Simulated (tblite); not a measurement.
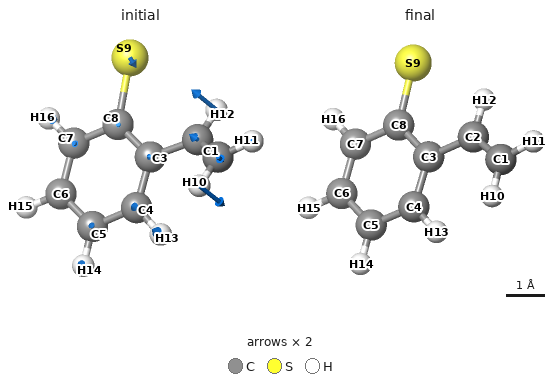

The structure of C8H7S (multiplicity 2) before (left) and after (right) a relaxation, at one scale. The blue arrows give the displacements, magnified 2 times.

The picture is a ball-and-stick view, seen at a tilt.

Theory: tblite 0.8.0, GFN2-xTB geometry optimisation, gas phase. 

Describe what moved and what it gained.

Over 75 geometry steps the energy falls by 21.8 kJ/mol. The atom that moves furthest after the best rigid fit is H10 (0.54 Å). Largest moves by element: H 0.54 Å, C 0.17 Å, S 0.17 Å. Among the contacts that change: C8–S9 1.822 → 1.717 Å, C1–C2 1.357 → 1.331 Å, C6–C7 1.401 → 1.375 Å, C4–C5 1.399 → 1.380 Å. Among the angles between lasting bonds that change: H10–C1–H11 118.7° → 115.9°, C2–C3–C8 122.3° → 119.6°, C7–C8–S9 115.6° → 118.0°. Among other motions, torsion angles change about C2–C3 by about 25°.

Run time: the GFN2-xTB geometry optimisation behind this (16 atoms in its input) took 0.57 s of wall time on one thread of Arm Neoverse V1, with a peak memory of 0.18 GiB. The host was shared with other jobs, which can slow a run.
